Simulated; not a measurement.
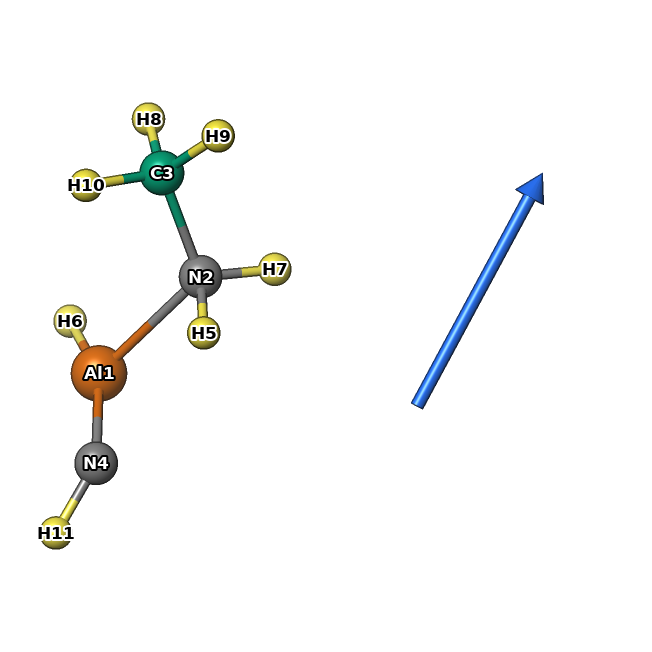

The arrow beside the molecule shows the direction of the dipole moment, from the negative to the positive end (its length means nothing). The geometry was computed by an optimisation with PBE0-D4/def2-TZVP. Method: RKS PBE0-D4/def2-TZVP.

**How large is the dipole moment?**

5.21 D; it points from the side of H11 to the side of H9 (the outermost atoms at the two ends).

The PBE0-D4/def2-TZVP run behind this (11 atoms in its input) took 58 s of wall time on 4 threads of Intel Xeon at 2.5 GHz. The host was shared with other jobs. The program was a development build.
